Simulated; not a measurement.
# Li on Mg(0001): change of the work function, part 2 of 4

How does Li on the fcc site change the work function of Mg(0001) as the layer fills?

Plane-wave DFT, PBE, built-in PAW.

So far, work function, upper face (eV): step 2 (the clean slab) 3.79.

## (3) Adsorbate added, k-mesh 4×4×1, coverage 0.111 ML

System of this step: Li/Mg(0001). The cell holds 37 atoms: 36 Mg and 1 Li. Cell: a = 9.630 Å, b = 9.630 Å, c = 27.908 Å, α = 90.0°, β = 90.0°, γ = 60.0°. Vacuum lies along c.

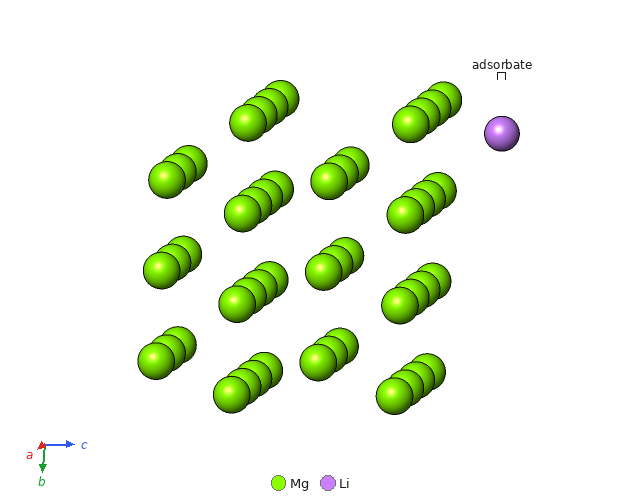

The cell of this step (magnesium green, lithium purple). Some periodic images of atoms are drawn too.

The clean slab as it ended is repeated in the plane and the adsorbate is set on one face; the cell's size fixes the coverage, and the k-mesh shrinks with it to keep the sampling density about even. Adsorbate and upper layers relax, since the dipole depends on the height.

input.yaml

```yaml
crystal:
  lattice:
    - [9.6299999999, 0.0, 0.0]
    - [4.815, 8.3398246384, 0.0]
    - [0.0, 0.0, 27.9078774543]
  atoms:
    - { symbol: Mg, position: [0.2222222222, 0.2222222222, 0.3224895915] }
    - { symbol: Mg, position: [0.0, 0.0, 0.415886877] }
    - { symbol: Mg, position: [0.2222222222, 0.2222222222, 0.5094668163] }
    - { symbol: Mg, position: [0.0, 0.0, 0.6037093582] }
    - { symbol: Mg, position: [0.2222222222, 0.5555555556, 0.3224895915] }
    - { symbol: Mg, position: [0.0, 0.3333333333, 0.415886877] }
    - { symbol: Mg, position: [0.2222222222, 0.5555555556, 0.5094668163] }
    - { symbol: Mg, position: [0.0, 0.3333333333, 0.6037093582] }
    - { symbol: Mg, position: [0.2222222222, 0.8888888889, 0.3224895915] }
    - { symbol: Mg, position: [0.0, 0.6666666667, 0.415886877] }
    - { symbol: Mg, position: [0.2222222222, 0.8888888889, 0.5094668163] }
    - { symbol: Mg, position: [0.0, 0.6666666667, 0.6037093582] }
    - { symbol: Mg, position: [0.5555555556, 0.2222222222, 0.3224895915] }
    - { symbol: Mg, position: [0.3333333333, 0.0, 0.415886877] }
    - { symbol: Mg, position: [0.5555555556, 0.2222222222, 0.5094668163] }
    - { symbol: Mg, position: [0.3333333333, 0.0, 0.6037093582] }
    - { symbol: Mg, position: [0.5555555556, 0.5555555556, 0.3224895915] }
    - { symbol: Mg, position: [0.3333333333, 0.3333333333, 0.415886877] }
    - { symbol: Mg, position: [0.5555555556, 0.5555555556, 0.5094668163] }
    - { symbol: Mg, position: [0.3333333333, 0.3333333333, 0.6037093582] }
    - { symbol: Mg, position: [0.5555555556, 0.8888888889, 0.3224895915] }
    - { symbol: Mg, position: [0.3333333333, 0.6666666667, 0.415886877] }
    - { symbol: Mg, position: [0.5555555556, 0.8888888889, 0.5094668163] }
    - { symbol: Mg, position: [0.3333333333, 0.6666666667, 0.6037093582] }
    - { symbol: Mg, position: [0.8888888889, 0.2222222222, 0.3224895915] }
    - { symbol: Mg, position: [0.6666666667, 0.0, 0.415886877] }
    - { symbol: Mg, position: [0.8888888889, 0.2222222222, 0.5094668163] }
    - { symbol: Mg, position: [0.6666666667, 0.0, 0.6037093582] }
    - { symbol: Mg, position: [0.8888888889, 0.5555555556, 0.3224895915] }
    - { symbol: Mg, position: [0.6666666667, 0.3333333333, 0.415886877] }
    - { symbol: Mg, position: [0.8888888889, 0.5555555556, 0.5094668163] }
    - { symbol: Mg, position: [0.6666666667, 0.3333333333, 0.6037093582] }
    - { symbol: Mg, position: [0.8888888889, 0.8888888889, 0.3224895915] }
    - { symbol: Mg, position: [0.6666666667, 0.6666666667, 0.415886877] }
    - { symbol: Mg, position: [0.8888888889, 0.8888888889, 0.5094668163] }
    - { symbol: Mg, position: [0.6666666667, 0.6666666667, 0.6037093582] }
    - { symbol: Li, position: [0.1111111111, 0.1111111111, 0.6775104085] }
kpoints:
  mp_grid: { grid: [4, 4, 1] }
hamiltonian:
  xc: pbe
scf:
  occupations: { method: fermi_dirac, width: 0.1 }
  convergence: { dr2_threshold: 1.0e-08 }
efield:
  axis: 3
  dipole_correction: true
  ramp_position: 0.97
  ramp_width: 0.06
relax:
  f_tol: 0.02
  max_steps: 60
  constraints:
    - { sites: [0, 1, 4, 5, 8, 9, 12, 13, 16, 17, 20, 21, 24, 25, 28, 29, 32, 33] }
output:
  write_potential: true
  write_density: true
  volumetric_format: npy
```

Run with:

```sh
> dft run input.yaml --threads 4 --pin off --max-ram 16384MiB --backend cpu --events-out ev --progress --plain --runs-dir out
```

Numbers of over 12 decimals in the logs are rounded to 6 here.

Log:

```text
[...]
Crystal: 37 atoms, lattice volume = 2241.352 Å³
Basis set: ecut = 420 eV, 43695 PW (Γ), exchange–correlation on 144×144×384 points (8 copies of the dense FFT grid, shifted against one another)
Bands: 219, of which v1, the nominal top of the filled ones, is band 182 counted from 1 (181 counted from 0)
Symmetry: 6 space group operations
[...]
k-points: 4 of 16 (time reversal used)
[...]
SCF iter   1: F=—  HF=-69456.009934 eV  |F-HF|=—  |Δ(HF+E_count)|=         —  Δρ=8.58e-4  dr2=9.51e-2  ethr=1.77e-3  p=0.267 e·Å  D=2.15e-2 V/Å  ΔV_dip=-0.60 eV  dr2_dipole=1.30e-2  V_vac-E_F(+/−)=3.18/3.78 eV  ⟨swp⟩=16.8  Hψ=5318  notcnv=0  defer=2
[...]
SCF iter   7: F=-69456.001783 eV  HF=-69456.001783 eV  |F-HF|=7.16e-9  |Δ(HF+E_count)|=   5.64e-8  Δρ=2.15e-7  dr2=2.51e-9  ethr=2.75e-12  p=0.317 e·Å  D=2.56e-2 V/Å  ΔV_dip=-0.71 eV  dr2_dipole=8.44e-11  V_vac-E_F(+/−)=3.06/3.78 eV  ⟨swp⟩=9.0  Hψ=4905  notcnv=0
SCF 1 converged in 7 iterations: F = -69456.001783 eV  dr2 = 2.51e-9
[...]
relax step   1: F+E_penalty+E_count = -69456.00178326 eV  Δ(F+E_penalty+E_count) = +0.000e0 eV  max|allowed force component| = 5.367e-1 eV/Å  Δτ_max = 0.0000 Å  (7 SCF iters, accepted)
[...]
SCF iter   7: F=-69456.078288 eV  HF=-69456.078288 eV  |F-HF|=2.07e-9  |Δ(HF+E_count)|=   3.50e-8  Δρ=1.58e-7  dr2=7.27e-10  ethr=2.75e-12  p=0.390 e·Å  D=3.15e-2 V/Å  ΔV_dip=-0.88 eV  dr2_dipole=9.83e-12  V_vac-E_F(+/−)=2.90/3.78 eV  ⟨swp⟩=9.0  Hψ=4771  notcnv=0
SCF 2 converged in 7 iterations: F = -69456.078288 eV  dr2 = 7.27e-10
[...]
relax step   2: F+E_penalty+E_count = -69456.07828831 eV  Δ(F+E_penalty+E_count) = -7.651e-2 eV  max|allowed force component| = 5.926e-2 eV/Å  Δτ_max = 0.1990 Å  (7 SCF iters, accepted)
SCF iter   1: F=—  HF=-69456.081206 eV  |F-HF|=—  |Δ(HF+E_count)|=         —  Δρ=1.68e-4  dr2=2.73e-3  ethr=2.43e-5  p=0.390 e·Å  D=3.15e-2 V/Å  ΔV_dip=-0.88 eV  dr2_dipole=3.36e-4  V_vac-E_F(+/−)=2.90/3.78 eV  ⟨swp⟩=3.0  Hψ=1535  notcnv=0  defer=11
[...]
SCF iter   6: F=-69456.082043 eV  HF=-69456.082043 eV  |F-HF|=1.75e-10  |Δ(HF+E_count)|=   7.89e-8  Δρ=3.03e-7  dr2=7.94e-9  ethr=2.75e-12  p=0.379 e·Å  D=3.06e-2 V/Å  ΔV_dip=-0.85 eV  dr2_dipole=3.59e-9  V_vac-E_F(+/−)=2.92/3.78 eV  ⟨swp⟩=7.8  Hψ=5091  notcnv=0
SCF 3 converged in 6 iterations: F = -69456.082043 eV  dr2 = 7.94e-9
[...]
relax step   3: F+E_penalty+E_count = -69456.08204294 eV  Δ(F+E_penalty+E_count) = -3.755e-3 eV  max|allowed force component| = 1.815e-2 eV/Å  Δτ_max = 0.0407 Å  (6 SCF iters, accepted)
NSCF: frozen V_eff on 4 k-points
[...]
SCF converged after 6 iterations
Free energy (F): -69456.082043 eV
[...]
Internal energy: -69455.471470 eV  (E = F + TS)
E sigma→0 (E₀):  -69455.776756 eV
Entropy (-TS):   -0.610573 eV (-16.502 meV/atom)
Fermi energy:    0.053991 eV
Dipole field:    D = 0.030608 V/Å  (p = 0.379125 e·Å, saw-weighted, corrected)
Work function:   Φ+ = 2.9229 eV   Φ− = 3.7771 eV
[...]
--- Forces (eV/Å), atoms counted from 1 ---
  atom   1  Mg    -0.00926935    -0.00535166    -0.04753215
  atom   2  Mg    -0.00093922    -0.00054226     0.02762551
  atom   3  Mg    -0.00048165    -0.00027808    -0.00453687
  atom   4  Mg     0.00293577     0.00169497    -0.00129022
  atom   5  Mg     0.00045336    -0.00026175    -0.03270024
  atom   6  Mg     0.00000000     0.00108452     0.02762551
  atom   7  Mg    -0.00033530     0.00019359     0.00045188
  atom   8  Mg    -0.00000000    -0.00338994    -0.00129022
  atom   9  Mg     0.00000000     0.01070332    -0.04753215
  atom  10  Mg     0.01006189    -0.00580924     0.04056705
  atom  11  Mg     0.00000000     0.00055617    -0.00453687
  atom  12  Mg    -0.00137223     0.00079226     0.00402316
  atom  13  Mg     0.00000000     0.00052350    -0.03270024
  atom  14  Mg     0.00093922    -0.00054226     0.02762551
  atom  15  Mg    -0.00000000    -0.00038717     0.00045188
  atom  16  Mg    -0.00293577     0.00169497    -0.00129022
  atom  17  Mg    -0.00045336    -0.00026175    -0.03270024
  atom  18  Mg     0.00891594     0.00514762     0.04527574
  atom  19  Mg     0.00033530     0.00019359     0.00045188
  atom  20  Mg    -0.00313112    -0.00180775     0.01214835
  atom  21  Mg    -0.00722840     0.00417332    -0.03498823
  atom  22  Mg    -0.00000000    -0.01029524     0.04527574
  atom  23  Mg    -0.00148930     0.00085985    -0.00300427
  atom  24  Mg     0.00000000     0.00361550     0.01214835
  atom  25  Mg     0.00926935    -0.00535166    -0.04753215
  atom  26  Mg     0.00000000     0.01161847     0.04056705
  atom  27  Mg     0.00048165    -0.00027808    -0.00453687
  atom  28  Mg    -0.00000000    -0.00158452     0.00402316
  atom  29  Mg    -0.00000000    -0.00834664    -0.03498823
  atom  30  Mg    -0.00891594     0.00514762     0.04527574
  atom  31  Mg    -0.00000000    -0.00171970    -0.00300427
  atom  32  Mg     0.00313112    -0.00180775     0.01214835
  atom  33  Mg     0.00722840     0.00417332    -0.03498823
  atom  34  Mg    -0.01006189    -0.00580924     0.04056705
  atom  35  Mg     0.00148930     0.00085985    -0.00300427
  atom  36  Mg     0.00137223     0.00079226     0.00402316
  atom  37  Li     0.00000000    -0.00000000    -0.01814979
  max |Σ_I F_I| component: 3.07e-5 eV/Å
--- Band table (eV) ---
  k-point 0: bands = [... 178 lower, -0.2345, -0.2345, 0.4029, 0.4029, 0.4318, 0.4320, 0.4320, 0.4413, ... 33 higher]
  k-point 1: bands = [... 178 lower, -0.1132, -0.1009, 0.0453, 0.1540, 0.1600, 0.5621, 0.5697, 0.6658, ... 33 higher]
  k-point 2: bands = [... 178 lower, -0.4948, 0.1348, 0.1498, 0.1558, 0.1608, 0.2541, 0.3674, 0.4402, ... 33 higher]
  k-point 3: bands = [... 178 lower, -0.5659, -0.3226, -0.3209, -0.2026, -0.1083, 0.0976, 0.1081, 0.5623, ... 33 higher]
--- Relaxed structure (3 steps of the walk, 3 accepted, 0 SCFs on fresh bases) ---
  F+E_penalty+E_count = -69456.08204294 eV   max|allowed force component| = 1.815e-2 eV/Å
  atoms:
    - { symbol: Mg, position: [0.222222, 0.222222, 0.3224895915] }
    - { symbol: Mg, position: [1.1111101403313757e-11, 1.1111101403313757e-11, 0.415886877] }
    - { symbol: Mg, position: [0.222759, 0.222759, 0.508819] }
    - { symbol: Mg, position: [-0.00158445, -0.00158445, 0.600967] }
    - { symbol: Mg, position: [0.222222, 0.555556, 0.3224895915] }
    - { symbol: Mg, position: [1.1111084274872951e-11, 0.333333, 0.415886877] }
    - { symbol: Mg, position: [0.222350, 0.555492, 0.510078] }
    - { symbol: Mg, position: [-0.00158445, 0.336502, 0.600967] }
    - { symbol: Mg, position: [0.222222, 0.888889, 0.3224895915] }
    - { symbol: Mg, position: [-2.2222224060897133e-11, 0.666667, 0.415886877] }
    - { symbol: Mg, position: [0.222759, 0.887816, 0.508819] }
    - { symbol: Mg, position: [-0.000533497, 0.666933, 0.603999] }
    - { symbol: Mg, position: [0.555556, 0.222222, 0.3224895915] }
    - { symbol: Mg, position: [0.333333, 1.1111101403313757e-11, 0.415886877] }
    - { symbol: Mg, position: [0.555492, 0.222350, 0.510078] }
    - { symbol: Mg, position: [0.336502, -0.00158445, 0.600967] }
    - { symbol: Mg, position: [0.555556, 0.555556, 0.3224895915] }
    - { symbol: Mg, position: [0.333333, 0.333333, 0.415886877] }
    - { symbol: Mg, position: [0.555492, 0.555492, 0.510078] }
    - { symbol: Mg, position: [0.332873, 0.332873, 0.605269] }
    - { symbol: Mg, position: [0.555556, 0.888889, 0.3224895915] }
    - { symbol: Mg, position: [0.333333, 0.666667, 0.415886877] }
    - { symbol: Mg, position: [0.556754, 0.888290, 0.508970] }
    - { symbol: Mg, position: [0.332873, 0.667588, 0.605269] }
    - { symbol: Mg, position: [0.888889, 0.222222, 0.3224895915] }
    - { symbol: Mg, position: [0.666667, -2.2222234688031943e-11, 0.415886877] }
    - { symbol: Mg, position: [0.887816, 0.222759, 0.508819] }
    - { symbol: Mg, position: [0.666933, -0.000533497, 0.603999] }
    - { symbol: Mg, position: [0.888889, 0.555556, 0.3224895915] }
    - { symbol: Mg, position: [0.666667, 0.333333, 0.415886877] }
    - { symbol: Mg, position: [0.888290, 0.556754, 0.508970] }
    - { symbol: Mg, position: [0.667588, 0.332873, 0.605269] }
    - { symbol: Mg, position: [0.888889, 0.888889, 0.3224895915] }
    - { symbol: Mg, position: [0.666667, 0.666667, 0.415886877] }
    - { symbol: Mg, position: [0.888290, 0.888290, 0.508970] }
    - { symbol: Mg, position: [0.666933, 0.666933, 0.603999] }
    - { symbol: Li, position: [0.111111, 0.111111, 0.683183] }
```

It took 3.2 min on 4 threads of Arm Neoverse V1, shared host; peak memory 7.9 GiB.

Relaxation path:

```
step  energy less that of the first step (eV)  largest force component (eV/Å)
   1                                   0.0000                          0.5367
   2                                  -0.0765                          0.0593
   3                                  -0.0803                          0.0181
```

The run keeps the 6 symmetry operations that it works with, so distortions that break them were not tested.

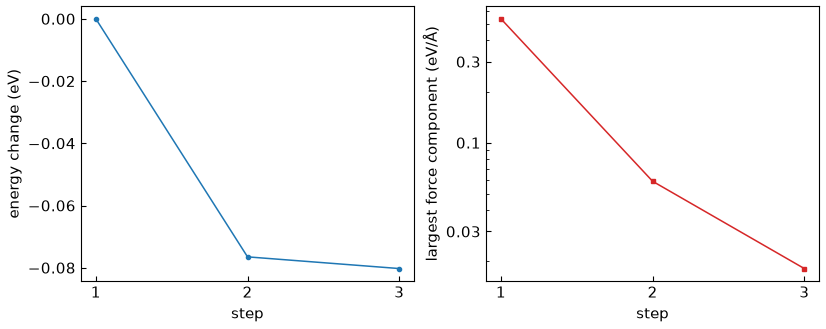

Energy and largest force along the relaxation.

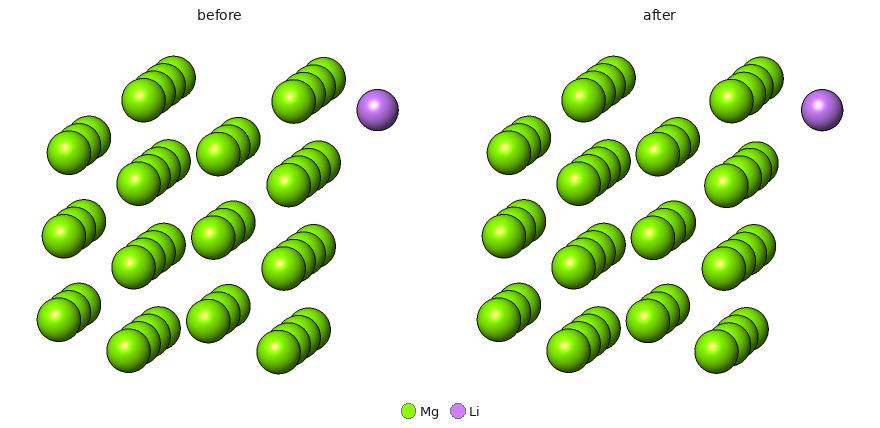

The structure before and after the relaxation, drawn at the same scale.

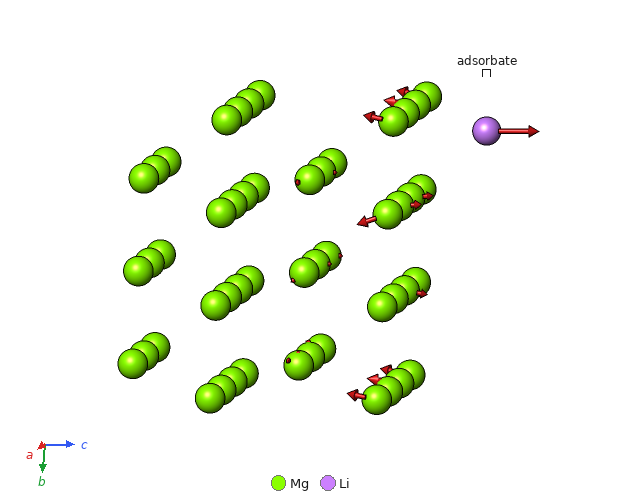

Displacements in the relaxation, exaggerated; the longest in the cell stands for 0.16 Å. Some periodic images of atoms are drawn too.

The atoms that moved most (Å):

```csv
atom,dx,dy,dz,length
Li37,0.000,0.000,0.158,0.158
Mg4,-0.023,-0.013,-0.077,0.081
Mg16,0.023,-0.013,-0.077,0.081
Mg8,0.000,0.026,-0.077,0.081
Mg20,-0.007,-0.004,0.044,0.044
Mg24,0.000,0.008,0.044,0.044
Mg32,0.007,-0.004,0.044,0.044
Mg11,0.000,-0.009,-0.018,0.020
```

Final coordinates:

```xyz
37
Lattice="9.6300 0.0000 0.0000 4.8150 8.3398 0.0000 0.0000 0.0000 27.9079" Properties=species:S:1:pos:R:3
Mg    3.2100    1.8533    9.0000
Mg    0.0000    0.0000   11.6065
Mg    3.2178    1.8578   14.2001
Mg   -0.0229   -0.0132   16.7717
Mg    4.8150    4.6332    9.0000
Mg    1.6050    2.7799   11.6065
Mg    4.8159    4.6327   14.2352
Mg    1.6050    2.8064   16.7717
Mg    6.4200    7.4132    9.0000
Mg    3.2100    5.5599   11.6065
Mg    6.4200    7.4042   14.2001
Mg    3.2061    5.5621   16.8563
Mg    6.4200    1.8533    9.0000
Mg    3.2100    0.0000   11.6065
Mg    6.4200    1.8544   14.2352
Mg    3.2329   -0.0132   16.7717
Mg    8.0250    4.6332    9.0000
Mg    4.8150    2.7799   11.6065
Mg    8.0241    4.6327   14.2352
Mg    4.8083    2.7761   16.8918
Mg    9.6300    7.4132    9.0000
Mg    6.4200    5.5599   11.6065
Mg    9.6387    7.4082   14.2043
Mg    6.4200    5.5676   16.8918
Mg    9.6300    1.8533    9.0000
Mg    6.4200    0.0000   11.6065
Mg    9.6222    1.8578   14.2001
Mg    6.4200   -0.0044   16.8563
Mg   11.2350    4.6332    9.0000
Mg    8.0250    2.7799   11.6065
Mg   11.2350    4.6432   14.2043
Mg    8.0317    2.7761   16.8918
Mg   12.8400    7.4132    9.0000
Mg    9.6300    5.5599   11.6065
Mg   12.8313    7.4082   14.2043
Mg    9.6339    5.5621   16.8563
Li    1.6050    0.9266   19.0662
```

This step gave:

| Item | Value |
| --- | --- |
| energy at zero smearing | -69455.7768 eV |
| work function, upper face | 2.923 eV |
| work function, lower face | 3.777 eV |
| dipole along the normal | 0.3791 e·Å |
| step between the vacuum levels | -0.8542 eV |

Running mean over 2.60652 Å of the planar mean; the ramp of the sawtooth is left out. Table of electron's electrostatic potential energy less the Fermi level by z:

| z (Å) | electron's electrostatic potential energy less the Fermi level (eV) |
| --- | --- |
| 4 | 3.78 |
| 5 | 3.76 |
| 6 | 3.63 |
| 7 | 2.59 |
| 8 | -2.10 |
| 9 | -4.03 |
| 10 | -4.04 |
| 11 | -4.01 |
| 12 | -4.00 |
| 13 | -4.01 |
| 14 | -4.00 |
| 15 | -3.97 |
| 16 | -3.98 |
| 17 | -3.96 |
| 18 | -1.59 |
| 19 | 2.18 |
| 20 | 2.71 |
| 21 | 2.88 |
| 22 | 2.92 |
| 23 | 2.92 |
| 24 | 2.92 |

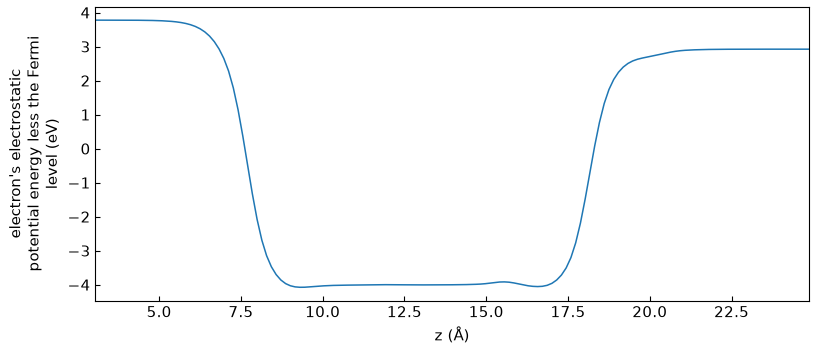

Electron's electrostatic potential energy less the Fermi level, plotted against z.

The relaxation took 3 steps and lowered the energy by 0.080 eV; the largest force on the free atoms ends at 0.018 eV/Å.

The covered face has 2.92 eV, -0.86 eV against the clean one; the bare back face has moved by -0.01 eV, a measure of how thin the slab is.

(Part 2 of 4 ends here.)

[Logs are printed without paths, hosts, clocks, repeated set-up lines and the standing remarks that a program may print on its own settings, such as how far it seeks lower states.]

[Hosts, paths, dates, database ids (printed as entryN), source tags and the programs' standing remarks are cut or masked in the printed files.]

[Maps of the electrostatic potential energy from the program leave out the sawtooth potential of an applied field or a dipole correction, so their vacuum need not be flat; planar profiles and work functions include it.]
